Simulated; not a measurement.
# NaLiMnO2: relaxing a made-up structure

Starting from a made-up structure for NaLiMnO2, the aim is the relaxed cell, its shortest contacts and, where a second run follows, its electronic structure.

Main program and level: unnamed code; DFT, PBEsol, plane-wave PAW, files of the set soft_1, scalar-relativistic, ferromagnetic start, cell and ions relaxed at zero pressure; PAW set soft_1, in the first sound run; inputs show where later runs differ.

## Step 1: Set-up

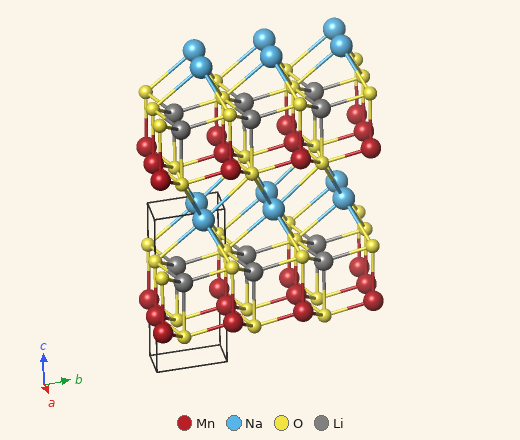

The starting structure, seen slightly off an axis (manganese red, sodium blue, oxygen yellow, lithium grey). 2×3×2 cells are drawn. Some periodic images of atoms are drawn too.

## Step 2: Relaxation of the guess

The guessed cell has no reason to be at equilibrium. It is relaxed with the atoms, within the space group of the guess.

Input file input.yaml:

```yaml
crystal:
  lattice:
    - [3.177, 0.0, 0.0]
    - [-1.5885, 2.751362708, 0.0]
    - [0.0, 0.0, 5.801]
  atoms:
    - { symbol: Mn, position: [0.0, 0.0, 0.3674], spin: 4.0 }
    - { symbol: Na, position: [0.333333333, 0.666666667, 0.9882] }
    - { symbol: O, position: [0.0, 0.0, 0.7266] }
    - { symbol: O, position: [0.666666667, 0.333333333, 0.2816] }
    - { symbol: Li, position: [0.666666667, 0.333333333, 0.638] }
magnetization:
  spin_polarized: true
kpoints:
  mp_grid: { grid: [10, 10, 5] }
scf:
  occupations: { method: fermi_dirac, width: 0.05 }
hamiltonian:
  xc: pbesol
  pseudopotentials: { kind: paw, paw: { folder: soft_1 }, xc_functional: pbe }
relax:
  f_tol: 0.015
  max_steps: 70
  cell: {}
output:
  forces: true
  stress: true
```

Launch:

```
$ dft run input.yaml --threads 4 --pin off --max-ram 8192MiB --backend cpu --events-out ev --progress --plain --runs-dir out
```

Numbers of over 12 decimals in the logs are rounded to 6 here.

Log:

```text
Engine: dft, aarch64-unknown-linux-gnu
Pseudopotentials: kind: paw
Pseudopotential: Mn, paw, valence charge 15, recommended cutoff 420 eV (normal), soft_1/Mn.paw
Pseudopotential: Na, paw, valence charge 9, recommended cutoff 420 eV (normal), soft_1/Na.paw
Pseudopotential: O, paw, valence charge 6, recommended cutoff 420 eV (normal), soft_1/O.paw
Pseudopotential: Li, paw, valence charge 3, recommended cutoff 420 eV (normal), soft_1/Li.paw
Functional definition: PBEsol
  exchange = pbesol_x
  correlation = pbesol_c
Crystal: 5 atoms, lattice volume = 50.707 Å³
Basis set: ecut = 420 eV, 991 PW (Γ), exchange–correlation on 48×48×80 points (8 copies of the dense FFT grid, shifted against one another)
Bands: 27, of which v1, the nominal top of the filled ones, is band 20 counted from 1 (19 counted from 0)
Symmetry: 6 space group operations
Space group: P3m1 (ITA 156), of the structure as read, at distance tolerance 3.7e-5 Å
Magnetic group: BNS 156.49 (UNI 1279), of the structure as read, at distance tolerance 3.7e-5 Å
k-points: 58 of 500 (time reversal used)
Non-local potential: Mn, projectors of the file, l = 0: 3, l = 1: 2, l = 2: 3, l = 3: 1
Non-local potential: Na, projectors of the file, l = 0: 3, l = 1: 2, l = 2: 1
Non-local potential: O, projectors of the file, l = 0: 2, l = 1: 2, l = 2: 1
Non-local potential: Li, projectors of the file, l = 0: 3, l = 1: 2, l = 2: 1
PAW form: soft (Blöchl's): semilocal exchange-correlation on the pseudo side does not see the compensation charge
PAW frozen core: Mn, regenerated for the run's functional, and the local potential with it (the file was generated under x = pbe(κ = 0.804, μ = 0.219515), c = pbe(β = 0.066725))
PAW frozen core: Na, regenerated for the run's functional, and the local potential with it (the file was generated under x = pbe(κ = 0.804, μ = 0.219515), c = pbe(β = 0.066725))
PAW frozen core: O, regenerated for the run's functional, and the local potential with it (the file was generated under x = pbe(κ = 0.804, μ = 0.219515), c = pbe(β = 0.066725))
PAW one-centre angular grid: Mn, 590 points (default); XC on 64 Gauss nodes
PAW one-centre angular grid: Na, 110 points (default); XC on 64 Gauss nodes
PAW one-centre angular grid: O, 110 points (default); XC on 64 Gauss nodes
PAW one-centre angular grid: Li, 110 points (default); XC on 64 Gauss nodes
Initial density: superposition of atomic densities (chi_scale 0.1, normalization cell, long waves kept (reshape's long-wave potential 0.17 eV rms))
Starting moments: Σ|m| = 4 μB on 1 of 5 sites
Initial wavefunctions: pseudopotential atomic-orbital guess
Functional: x = pbesol(κ = 0.804, μ = 0.123457), c = pbesol(β = 0.046)
SCF iter   1: F=—  HF=-6670.782821 eV  |F-HF|=—  |Δ(HF+E_count)|=         —  Δρ=8.99e-2 (↑8.99e-2 ↓6.39e-2)  dr2=8.21e0  dr2_m=3.70e-1  M=4.480 μB ∫|m|=4.481 μB  β_m=0.30  ethr=3.10e-3  ⟨swp⟩=5.7  Hψ=12117  notcnv=0
Mixer restart at iter 1: flushing history
preconditioner: auto → Kerker (q_TF=auto, 2.612 Å⁻¹)  [metal: Δε(μ)=0.004 eV  Ē_g=16.262 eV  σ=0.050 eV  W_gap=0.02  n_scr=22 (ndim 8)  ℏωp=27.1 eV  f_vac=0.000  D(μ)=1.76/eV (n_scr^D=10)]
spin=Collinear: Kerker preconditioning applied to the charge; magnetization (m = ρ↑ − ρ↓) channel mixes plain (no charge-response kernel on spin).
SCF iter   2: F=—  HF=-6670.646517 eV  |F-HF|=—  |Δ(HF+E_count)|=   1.36e-1  Δρ=4.33e-2 (↑4.33e-2 ↓3.14e-2)  dr2=2.09e0  dr2_m=1.18e-1  M=4.483 μB ∫|m|=4.484 μB  β_m=0.42  ethr=3.10e-3  ⟨swp⟩=2.2  Hψ=6808  notcnv=0  defer=177
SCF iter   3: F=—  HF=-6670.773466 eV  |F-HF|=—  |Δ(HF+E_count)|=   1.27e-1  Δρ=1.46e-2 (↑1.46e-2 ↓1.26e-2)  dr2=3.98e-1  dr2_m=1.45e-2  M=4.502 μB ∫|m|=4.505 μB  β_m=0.63  ethr=3.10e-3  ⟨swp⟩=2.3  Hψ=5795  notcnv=0  defer=174
SCF iter   4: F=—  HF=-6670.732911 eV  |F-HF|=—  |Δ(HF+E_count)|=   4.06e-2  Δρ=6.93e-3 (↑6.93e-3 ↓3.82e-3)  dr2=5.07e-2  dr2_m=3.26e-3  M=4.519 μB ∫|m|=4.526 μB  β_m=0.82  ethr=1.02e-3  ⟨swp⟩=2.4  Hψ=5461  notcnv=0  defer=171
SCF iter   5: F=—  HF=-6670.743462 eV  |F-HF|=—  |Δ(HF+E_count)|=         —  Δρ=2.10e-3 (↑1.65e-3 ↓2.10e-3)  dr2=1.48e-2  dr2_m=2.44e-4  M=4.533 μB ∫|m|=4.541 μB  β_m=0.82  ethr=1.30e-4  ⟨swp⟩=2.6  Hψ=5651  notcnv=0  defer=171
Mixer restart at iter 5: flushing history
SCF iter   6: F=—  HF=-6670.742319 eV  |F-HF|=—  |Δ(HF+E_count)|=   1.14e-3  Δρ=1.10e-3 (↑1.10e-3 ↓1.08e-3)  dr2=7.46e-3  dr2_m=1.77e-5  M=4.533 μB ∫|m|=4.541 μB  β_m=0.91  ethr=3.80e-5  ⟨swp⟩=2.9  Hψ=4990  notcnv=0  defer=171
SCF iter   7: F=—  HF=-6670.741876 eV  |F-HF|=—  |Δ(HF+E_count)|=   4.44e-4  Δρ=1.84e-3 (↑1.84e-3 ↓6.22e-4)  dr2=3.18e-3  dr2_m=3.85e-4  M=4.549 μB ∫|m|=4.557 μB  β_m=0.81  ethr=1.91e-5  ⟨swp⟩=2.7  Hψ=5388  notcnv=0  defer=171
SCF iter   8: F=—  HF=-6670.741183 eV  |F-HF|=—  |Δ(HF+E_count)|=   6.92e-4  Δρ=5.50e-4 (↑5.50e-4 ↓3.73e-4)  dr2=6.85e-4  dr2_m=6.27e-5  M=4.544 μB ∫|m|=4.551 μB  β_m=0.79  ethr=8.15e-6  ⟨swp⟩=2.0  Hψ=5667  notcnv=0  defer=171
SCF iter   9: F=—  HF=-6670.740958 eV  |F-HF|=—  |Δ(HF+E_count)|=   2.25e-4  Δρ=2.13e-4 (↑1.52e-4 ↓2.13e-4)  dr2=1.47e-4  dr2_m=3.26e-6  M=4.547 μB ∫|m|=4.555 μB  β_m=0.90  ethr=1.76e-6  ⟨swp⟩=2.2  Hψ=4612  notcnv=0  defer=171
SCF iter  10: F=—  HF=-6670.740926 eV  |F-HF|=—  |Δ(HF+E_count)|=   3.19e-5  Δρ=1.84e-4 (↑1.84e-4 ↓9.05e-5)  dr2=3.16e-5  dr2_m=1.83e-6  M=4.548 μB ∫|m|=4.555 μB  β_m=0.95  ethr=3.76e-7  ⟨swp⟩=2.5  Hψ=4870  notcnv=0  defer=171
SCF iter  11: F=—  HF=-6670.740915 eV  |F-HF|=—  |Δ(HF+E_count)|=   1.09e-5  Δρ=5.10e-5 (↑5.10e-5 ↓4.49e-5)  dr2=3.08e-6  dr2_m=4.57e-7  M=4.549 μB ∫|m|=4.557 μB  β_m=0.97  ethr=8.11e-8  ⟨swp⟩=2.4  Hψ=5206  notcnv=0  defer=171
SCF iter  12: F=—  HF=-6670.740916 eV  |F-HF|=—  |Δ(HF+E_count)|=   7.37e-7  Δρ=3.40e-5 (↑3.40e-5 ↓2.17e-5)  dr2=8.65e-7  dr2_m=6.54e-8  M=4.549 μB ∫|m|=4.557 μB  β_m=0.90  ethr=7.91e-9  ⟨swp⟩=2.0  Hψ=5199  notcnv=0  defer=171
SCF iter  13: F=—  HF=-6670.740916 eV  |F-HF|=—  |Δ(HF+E_count)|=   4.58e-8  Δρ=5.49e-6 (↑5.49e-6 ↓3.77e-6)  dr2=6.03e-8  dr2_m=4.84e-9  M=4.549 μB ∫|m|=4.557 μB  β_m=0.95  ethr=2.22e-9  ⟨swp⟩=2.0  Hψ=5279  notcnv=0  defer=171
SCF iter  14: F=-6670.740916 eV  HF=-6670.740916 eV  |F-HF|=1.49e-8  |Δ(HF+E_count)|=   5.88e-9  Δρ=3.36e-6 (↑3.36e-6 ↓1.83e-6)  dr2=2.35e-8  dr2_m=7.82e-10  M=4.549 μB ∫|m|=4.557 μB  ethr=1.55e-10  ⟨swp⟩=2.0  Hψ=8971  notcnv=0
SCF 1 converged in 14 iterations: F = -6670.740916 eV  dr2 = 2.35e-8
  greatest PAW one-centre occupation: 1.001 electrons in one spin orbital (limit 2), on the Mn atom at site 0 (counted from 0), in its partial waves of l = 1
[...]
relax step   7: F+E_penalty+E_count = -6671.35845121 eV  Δ(F+E_penalty+E_count) = -1.142e-2 eV  max|allowed force component| = 7.726e-2 eV/Å  Δτ_max = 0.0601 Å  P = +0.004 GPa  Ω = 56.466 Å³  energy of the carried Pulay correction = -1.457e-2 eV  (12 SCF iters, accepted)
relax step   8: F+E_penalty+E_count = -6671.36023591 eV  Δ(F+E_penalty+E_count) = -1.785e-3 eV  max|allowed force component| = 1.107e-2 eV/Å  Δτ_max = 0.0249 Å  P = -0.041 GPa  Ω = 56.284 Å³  energy of the carried Pulay correction = -1.414e-2 eV  (7 SCF iters, dr2 threshold 3.73e-7 eV, accepted)
relax step   9: F+E_penalty+E_count = -6671.36022678 eV  Δ(F+E_penalty+E_count) = +9.131e-6 eV  max|allowed force component| = 5.747e-3 eV/Å  Δτ_max = 0.0013 Å  P = -0.060 GPa  Ω = 56.290 Å³  energy of the carried Pulay correction = -1.415e-2 eV  (6 SCF iters, dr2 threshold 1.10e-8 eV, accepted)
relax step  10: F+E_penalty+E_count = -6671.36040779 eV  Δ(F+E_penalty+E_count) = -1.810e-4 eV  max|allowed force component| = 1.127e-2 eV/Å  Δτ_max = 0.0020 Å  P = +0.078 GPa  Ω = 56.214 Å³  energy of the carried Pulay correction = -1.397e-2 eV  (6 SCF iters, dr2 threshold 1.24e-8 eV, rejected (line search))
relax step  11: F+E_penalty+E_count = -6671.36031587 eV  Δ(F+E_penalty+E_count) = -8.908e-5 eV  max|allowed force component| = 6.660e-4 eV/Å  Δτ_max = 0.0011 Å  P = -0.006 GPa  Ω = 56.258 Å³  energy of the carried Pulay correction = -1.407e-2 eV  (9 SCF iters, accepted)
relax step  12: F+E_penalty+E_count = -6671.38421320 eV  Δ(F+E_penalty+E_count) = -2.390e-2 eV  max|allowed force component| = 5.899e-3 eV/Å  Δτ_max = 0.0000 Å  P = +0.590 GPa  Ω = 56.258 Å³  stress off target by 6.55e-1 GPa  SCF on the basis re-selected at this cell (its energy is not comparable with the rows above)  (10 SCF iters)
relax step  13: F+E_penalty+E_count = -6671.38421526 eV  Δ(F+E_penalty+E_count) = -2.058e-6 eV  max|allowed force component| = 8.934e-3 eV/Å  Δτ_max = 0.0109 Å  P = +0.065 GPa  Ω = 56.674 Å³  energy of the carried Pulay correction = -9.482e-4 eV  (5 SCF iters, dr2 threshold 5.00e-7 eV, accepted)
relax step  14: F+E_penalty+E_count = -6671.38411100 eV  Δ(F+E_penalty+E_count) = +1.043e-4 eV  max|allowed force component| = 1.649e-3 eV/Å  Δτ_max = 0.0016 Å  P = -0.003 GPa  Ω = 56.727 Å³  energy of the carried Pulay correction = -1.071e-3 eV  (5 SCF iters, dr2 threshold 1.94e-8 eV, accepted)
iter 1 solved again at ethr=2.60e-8 eV; its pass at ethr=3.10e-3 eV (dr2=1.01e-5 eV) is discarded
SCF iter   1: F=—  HF=-6671.385159 eV  |F-HF|=—  |Δ(HF+E_count)|=         —  Δρ=6.54e-5 (↑6.54e-5 ↓6.16e-5)  dr2=8.36e-7  dr2_m=2.14e-8  M=5.000 μB ∫|m|=5.006 μB  β_m=0.65  ethr=2.60e-8  ⟨swp⟩=4.2  Hψ=21644  notcnv=0
spin=Collinear: Resta preconditioning applied to the charge; magnetization (m = ρ↑ − ρ↓) channel mixes plain (no charge-response kernel on spin).
SCF iter   2: F=—  HF=-6671.385196 eV  |F-HF|=—  |Δ(HF+E_count)|=   3.76e-5  Δρ=2.52e-5 (↑2.52e-5 ↓2.38e-5)  dr2=3.13e-7  dr2_m=1.94e-9  M=5.000 μB ∫|m|=5.006 μB  β_m=0.42  ethr=2.14e-9  ⟨swp⟩=2.0  Hψ=4351  notcnv=0
SCF iter   3: F=—  HF=-6671.385199 eV  |F-HF|=—  |Δ(HF+E_count)|=   2.14e-6  Δρ=1.90e-5 (↑1.90e-5 ↓1.79e-5)  dr2=7.52e-8  dr2_m=1.44e-9  M=5.000 μB ∫|m|=5.006 μB  β_m=0.71  ethr=8.03e-10  ⟨swp⟩=2.0  Hψ=3982  notcnv=0
SCF iter   4: F=—  HF=-6671.385203 eV  |F-HF|=—  |Δ(HF+E_count)|=   4.27e-6  Δρ=1.54e-6 (↑1.54e-6 ↓1.44e-6)  dr2=4.20e-9  dr2_m=7.73e-11  M=5.000 μB ∫|m|=5.006 μB  β_m=0.86  ethr=1.93e-10  ⟨swp⟩=2.0  Hψ=4351  notcnv=0
SCF iter   5: F=—  HF=-6671.385203 eV  |F-HF|=—  |Δ(HF+E_count)|=   3.70e-8  Δρ=1.26e-6 (↑1.26e-6 ↓6.22e-7)  dr2=1.53e-9  dr2_m=6.88e-11  M=5.000 μB ∫|m|=5.006 μB  β_m=0.74  ethr=1.08e-11  ⟨swp⟩=2.0  Hψ=5115  notcnv=0
SCF iter   6: F=—  HF=-6671.385203 eV  |F-HF|=—  |Δ(HF+E_count)|=  1.94e-10  Δρ=3.52e-7 (↑3.52e-7 ↓2.99e-7)  dr2=7.41e-11  dr2_m=3.46e-11  M=5.000 μB ∫|m|=5.006 μB  β_m=0.87  ethr=3.92e-12  ⟨swp⟩=2.0  Hψ=5289  notcnv=0
SCF iter   7: F=—  HF=-6671.385203 eV  |F-HF|=—  |Δ(HF+E_count)|=  1.87e-10  Δρ=1.39e-7 (↑1.39e-7 ↓1.21e-7)  dr2=2.10e-11  dr2_m=7.00e-13  M=5.000 μB ∫|m|=5.006 μB  β_m=0.79  ethr=1.00e-12  ⟨swp⟩=2.3  Hψ=3767  notcnv=0
SCF iter   8: F=-6671.385203 eV  HF=-6671.385203 eV  |F-HF|=1.82e-12  |Δ(HF+E_count)|=  3.64e-12  Δρ=5.00e-8 (↑5.00e-8 ↓4.02e-8)  dr2=2.71e-12  dr2_m=6.12e-14  M=5.000 μB ∫|m|=5.006 μB  ethr=1.00e-12  ⟨swp⟩=2.2  Hψ=9042  notcnv=0
SCF 15 converged in 8 iterations: F = -6671.385203 eV  dr2 = 2.71e-12
relax step  15: F+E_penalty+E_count = -6671.38520281 eV  Δ(F+E_penalty+E_count) = -1.092e-3 eV  max|allowed force component| = 1.683e-3 eV/Å  Δτ_max = 0.0000 Å  P = +0.006 GPa  Ω = 56.727 Å³  stress off target by 1.38e-2 GPa  SCF on the basis re-selected at this cell (its energy is not comparable with the rows above)  (8 SCF iters)
basis re-selected at this cell: Δ(F+E_penalty+E_count) = -1.092e-3 eV, ΔP = +0.009 GPa vs the last step (what re-selecting the basis moved, of the pressure what is left beyond the Pulay correction that the steps carried, after the strain that the cell walked since its last selection, with what the two solves' SCF thresholds leave and, on support functions, any second-order correction that the steps lacked; it is no m [...]
SCF converged after 8 iterations
Magnetization: 5.0000 μB (22.0000 up, 17.0000 down)
Absolute magnetization: 5.0056 μB (∫|ρ↑−ρ↓|, with the PAW one-centre terms)
Spin contamination: 0.0080 ħ² per cell (⟨S²⟩ above its minimum at these occupations)
Per-site moments (μB) at R_I (Å): [(3.748182, 0.817414), (0.010859, 1.025131), (0.098490, 0.796527), (0.210608, 0.853934), (0.00456621, 0.796527)]
Free energy (F): -6671.385203 eV
Harris-Foulkes:  -6671.385203 eV  (|F-HF|=1.82e-12)
Internal energy: -6671.384663 eV  (E = F + TS)
E sigma→0 (E₀):  -6671.384933 eV
Entropy (-TS):   -0.000540 eV (-0.108 meV/atom)
Fermi energy:    8.220348 eV
--- Per-component energies (eV) ---
  E_band       = -597.716962
  E_kinetic    = 781.013548
  E_local      = -4764.748222  (includes V_loc(G=0)·N_el)
  E_nonlocal   = 834.509609
  E_hartree    = 1742.376505
  E_xc         = -294.060425
  E_vxc        = -377.897069  (∫ρ·V_xc dr)
  E_paw        = -1921.967168  (= ΣΔE_a)
  E_vpaw       = -555.349577  (= ΣTr[D̂ρ^β])
  E_aug_tail   = 0.001820  (compensation charges beyond the density's cutoff)
  E_ewald      = -3048.805249
  E_core_change = 0.294920  (= ΣΔE_core)
  E_smearing   = -0.000540  (= −TS)
  E_closure    = 0.000000  (closes the sum)
  Σ components = -6671.385203   (vs F -6671.385203, Δ=0.00e0)
--- Forces (eV/Å), atoms counted from 1 ---
  atom   1  Mn     0.00000000    -0.00000000     0.00075614
  atom   2  Na     0.00000000    -0.00000000     0.00116115
  atom   3  O     -0.00000000     0.00000000    -0.00168264
  atom   4  O      0.00000000    -0.00000000     0.00068972
  atom   5  Li    -0.00000000     0.00000000    -0.00092402
  max |Σ_I F_I| component: 3.53e-7 eV/Å
--- Stress (GPa, compression-positive) ---
        0.013765      -0.000000       0.000000
       -0.000000       0.013765       0.000000
        0.000000       0.000000      -0.009983
  P = ⅓ Tr σ = 0.0058 GPa (0.058 kbar)
--- Relaxed structure (13 steps of the walk, 11 accepted, 2 SCFs on fresh bases) ---
  F+E_penalty+E_count = -6671.38520281 eV   max|allowed force component| = 1.683e-3 eV/Å   (the final SCF, on the basis selected at the relaxed cell)
  cell:  # Å, volume = 56.7268 Å³
    - [3.324341, 0, 2.7745876054383638e-17]
    - [-1.662171, 2.878964, -1.387293802719182e-17]
    - [5.06622055355074e-17, 0, 5.927153]
  atoms:
    - { symbol: Mn, position: [-4.4942709424901e-18, 7.401486829111086e-18, 0.379820] }
    - { symbol: Na, position: [0.333333, 0.666667, 0.980498] }
    - { symbol: O, position: [-1.031650134854187e-17, 7.401486829111084e-18, 0.714147] }
    - { symbol: O, position: [0.666667, 0.333333, 0.248943] }
    - { symbol: Li, position: [0.666667, 0.333333, 0.678392] }
```

Wall time 53 s (4 threads of Arm Neoverse V2, shared host); peak memory 0.49 GiB.

Relaxation path:

| step | energy less that of the first step (eV) | largest force component (eV/Å) | pressure (GPa) | volume (Å³) |
| --- | --- | --- | --- | --- |
| 1 | 0.0000 | 1.3100 | 13.67 | 50.71 |
| 2 | -0.3965 | 0.8057 | 8.86 | 53.15 |
| 3 | -0.5674 | 0.2741 | 0.19 | 57.23 |
| 4 | -0.5756 | 0.2142 | -0.13 | 57.29 |
| 5 | -0.6061 | 0.1575 | -0.19 | 56.95 |
| 6 | -0.6009 | 0.4312 | -0.14 | 55.70 |
| 7 | -0.6175 | 0.0773 | 0.00 | 56.47 |
| 8 | -0.6193 | 0.0111 | -0.04 | 56.28 |
| 9 | -0.6193 | 0.0057 | -0.06 | 56.29 |
| 10 | -0.6195 | 0.0113 | 0.08 | 56.21 |
| 11 | -0.6194 | 0.0007 | -0.01 | 56.26 |
| 12* | -0.6433 | 0.0059 | 0.59 | 56.26 |
| 13 | -0.6433 | 0.0089 | 0.07 | 56.67 |
| 14 | -0.6432 | 0.0016 | 0.00 | 56.73 |
| 15* | -0.6443 | 0.0017 | 0.01 | 56.73 |

Relaxation steps marked * repeat the geometry before them on a plane-wave basis chosen anew for their cell, so energy and pressure can jump there. Relaxation steps 6, 10 were tried and not accepted.

The run keeps the 6 symmetry operations that it works with, so distortions that break them were not tested.

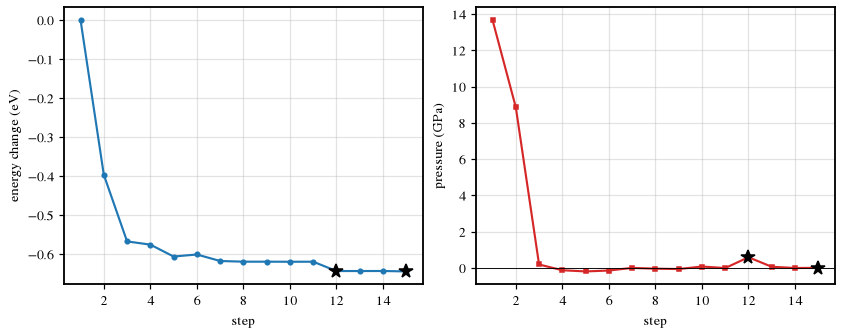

Energy and pressure along the relaxation. Stars mark steps on a basis chosen anew.

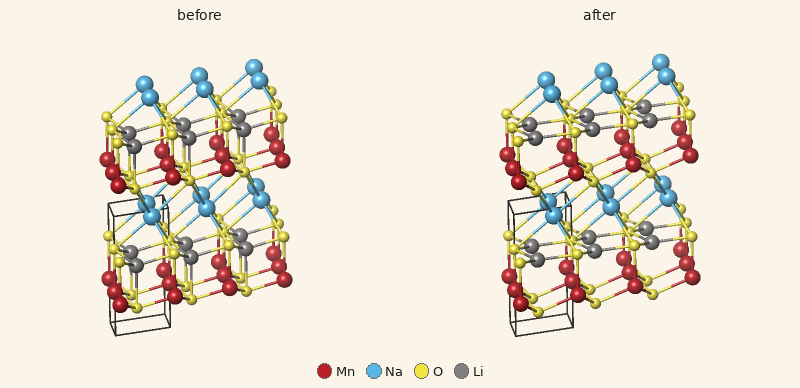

The structure before and after the relaxation, drawn at the same scale.

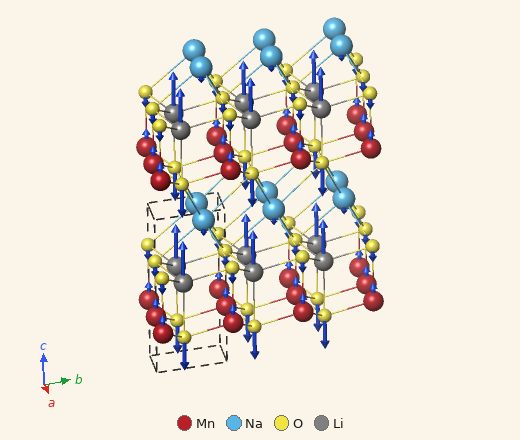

Displacements in the relaxation, exaggerated, measured against the changing cell; the longest in the cell stands for 0.24 Å. 2×3×2 cells are drawn. Some periodic images of atoms are drawn too.

| conventional cell, symmetrised | before | after | change |
| --- | --- | --- | --- |
| a (Å) | 3.177 | 3.324 | +4.6 % |
| b (Å) | 3.177 | 3.324 | +4.6 % |
| c (Å) | 5.801 | 5.927 | +2.2 % |
| volume (Å³/atom) | 10.14 | 11.35 | +11.9 % |

The atoms that moved most (Å, as changes of fractional coordinates times the final cell):

| atom | dx | dy | dz | length |
| --- | --- | --- | --- | --- |
| Li5 | 0.000 | 0.000 | 0.239 | 0.239 |
| O4 | 0.000 | 0.000 | -0.194 | 0.194 |
| O3 | 0.000 | 0.000 | -0.074 | 0.074 |
| Mn1 | 0.000 | 0.000 | 0.074 | 0.074 |
| Na2 | 0.000 | 0.000 | -0.046 | 0.046 |

Numbers from this step:

```yaml
free_energy: -6671.3852 eV
energy_at_zero_smearing: -6671.3849 eV
smearing_term_ts: 5.40e-4 eV
fermi_energy: 8.220 eV
gap_by_band_count: 4.44e-14 eV
magnetization: 5.000 μB
absolute_magnetization: 5.006 μB
site_moments: 3.748, 0.01086, 0.09849, 0.2106, 0.004566 μB
electrons: 39
symmetry_operations: 6
pressure: 0.005849 GPa
```

Site moment by atom:

| atom | site moment (μB) |
| --- | --- |
| Mn1 | 3.75 |
| Na2 | 0.01 |
| O3 | 0.10 |
| O4 | 0.21 |
| Li5 | 0.00 |

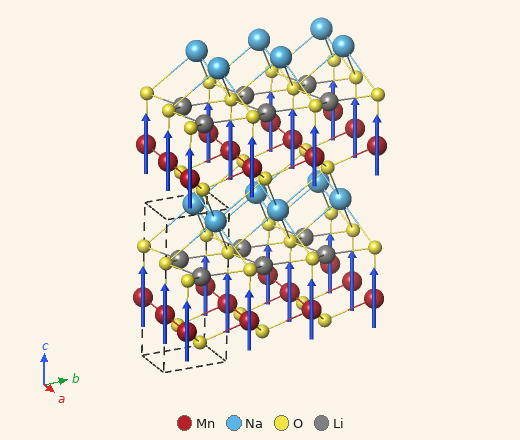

Site moment as arrows, the longest 3.75 μB. Up and down stand for the sign. Arrows give size and sign along the axis of quantisation, drawn up and down the page. 2×3×2 cells are drawn. Some periodic images of atoms are drawn too.

Shortest distances by pair of elements, guess and relaxed (not always the same contact):

| pair | guess (Å) | relaxed (Å) |
| --- | --- | --- |
| Li–O | 1.905 | 1.931 |
| Mn–O | 1.901 | 1.982 |
| Na–O | 2.381 | 2.485 |
| Li–Mn | 2.414 | 2.611 |
| Li–Na | 2.737 | 2.625 |

The relaxation ends with a largest force component of 0.0017 eV/Å and a pressure of 0.01 GPa.

[end of part 1 of 2]

[Logs are printed without paths, hosts, clocks, repeated set-up lines and the standing remarks that a program may print on its own settings, such as how far it seeks lower states.]

[Hosts, paths, dates, database ids (printed as entryN), source tags and the programs' standing remarks are cut or masked in the printed files.]
